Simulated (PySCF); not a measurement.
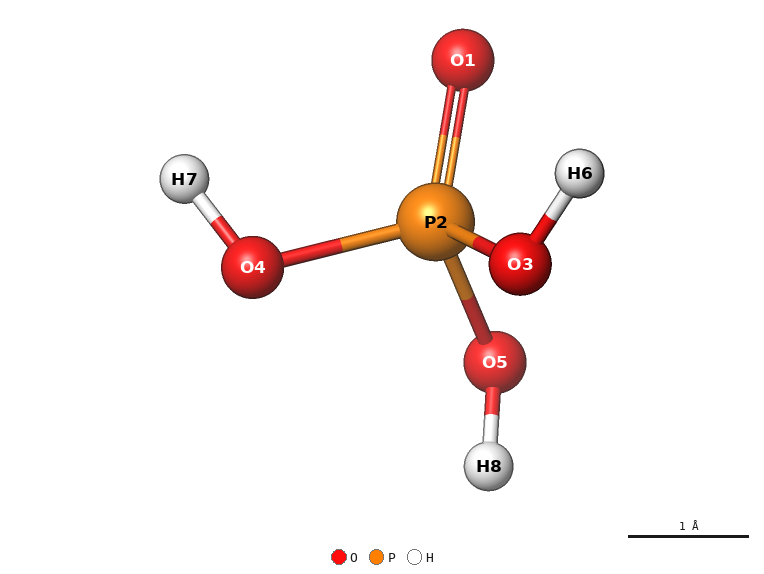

Orthographic view with a scale bar. The computed structure is the end point of a PBE0-D3(BJ)/def2-SVP optimisation. No frequency run is at hand to confirm it as a minimum.

Reconstruct the coordinates (Å) as seen: x to the right, y up, z towards the viewer, origin at the mean of the atomic positions.

```xyz
8
H3O4P
O    0.30   1.59  -0.70
P    0.07   0.23  -0.18
O    0.78  -0.12   1.22
O   -1.47  -0.15   0.11
O    0.57  -0.95  -1.14
H    1.28   0.64   1.54
H   -2.04   0.59  -0.11
H    0.51  -1.82  -0.73
```

Run time: the PBE0-D3(BJ)/def2-SVP geometry optimisation behind this (8 atoms in its input) took 12 s of wall time on one thread of Arm Neoverse V1, with a peak memory of 0.38 GiB. The host was shared with other jobs.
